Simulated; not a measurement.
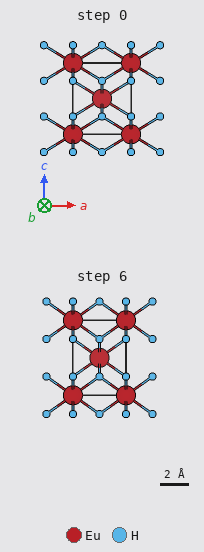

The structure of solid EuH₂ (built on the ThH2 type) before (top) and after (bottom) a relaxation, at one scale.

A ball-and-stick model of the conventional cell (2 times the calculation's cell), seen along the b axis. Lengths and directions refer to the drawn axes.

All numbers below come from an electronic-structure code, DFT PBEsol, scalar-relativistic, plane waves, PAW.

Input file:
```yaml
crystal:
  lattice:
    - [-2.1242602923, 2.1242602923, 2.6061047]
    - [2.1242602923, -2.1242602923, 2.6061047]
    - [2.1242602923, 2.1242602923, -2.6061047]
  atoms:
    - { symbol: Eu, position: [0.0, 0.0, 0.0], spin: 7.0 }
    - { symbol: H, position: [0.75, 0.25, 0.5] }
    - { symbol: H, position: [0.25, 0.75, 0.5] }
basis:
  ecutwfc: 420
  ecutrho_ratio: 4
kpoints:
  mp_grid: { grid: [10, 10, 10] }
hamiltonian:
  xc: pbesol
scf:
  occupations: { method: gaussian, width: 0.05 }
output:
  forces: true
  stress: true
  eigenvalues: true
  populations: true
magnetization:
  spin_polarized: true
relax:
  f_tol: 0.01
  max_steps: 60
  cell: { stress_tol: 0.04 }
```

**What changed between the two?**

No atom moves by more than 0.005 Å relative to the cell. The volume changes by −12.3 %, with a = b 4.249 → 3.878 Å (−8.7 %), c 5.212 → 5.484 Å (+5.2 %). Some distances before and after: Eu1–H2 2.492 → 2.375 Å. Among the angles between lasting bonds that change: Eu1–H2–Eu1 116.9° → 109.5°, Eu1–H2–Eu1 105.9° → 109.5°. The space group (tolerance 0.01 Å) goes from I4/mmm (No. 139) to Fm-3m (No. 225). Over 4 accepted moves (6 points after the start) the energy falls by 64.4 meV per atom. All forces vanish by symmetry, so only the cell relaxes. The pressure goes from −5.13 to 0.00 GPa. At 2 points the geometry stayed and the basis and grid were re-selected for the new cell (energy shift of 0.9 meV per atom at most each time).

Limits of the set-up: 4f states are treated without a Hubbard U.

The PBEsol cell relaxation behind this (3 atoms in its input) took 35 s (wall time) on 4 threads (processor not recorded). The program was a development build.
